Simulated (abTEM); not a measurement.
# How ZnO diffracts electrons along [100]

ZnO (space group P6₃mc, No. 186), with a = 3.286 Å and c = 5.286 Å. A parallel beam of 200 keV electrons enters along [100]; the intensities behind ever thicker crystals come from a multislice simulation (abTEM), averaged over 3 snapshots of vibrating atoms. Each diffracted beam stands for itself alone; its equivalents by symmetry are as strong.

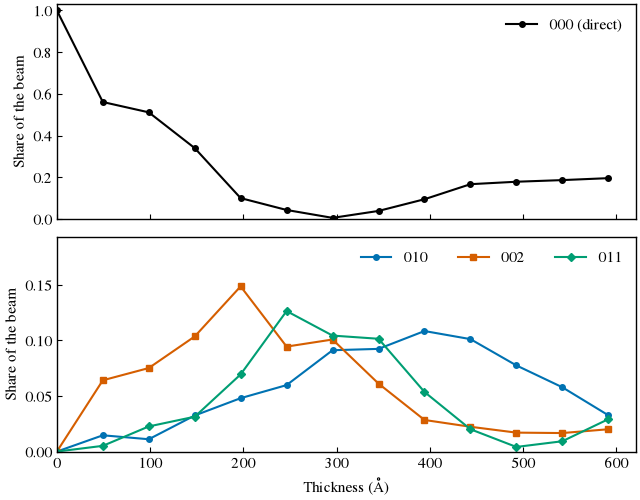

The direct beam falls to 1 % near 296 Å and is back at 20 % near 591 Å. Electrons scatter so strongly that those in the diffracted beams are scattered back again; in thick crystals intensity swings to and fro between the beams. The strongest diffracted beam, 002, reaches 14.9 % at 197 Å. The potential includes the change by bonding. With free atoms instead, the largest difference among the thicknesses shown is on 000 at 394 Å: 19.2 instead of 9.4 %. The points lie 49 Å apart, so quicker swings would not show.

Cost of the run (abTEM, diffraction pattern, ZnO): 69 s of wall time on 1 thread of Arm Neoverse V2, shared host.
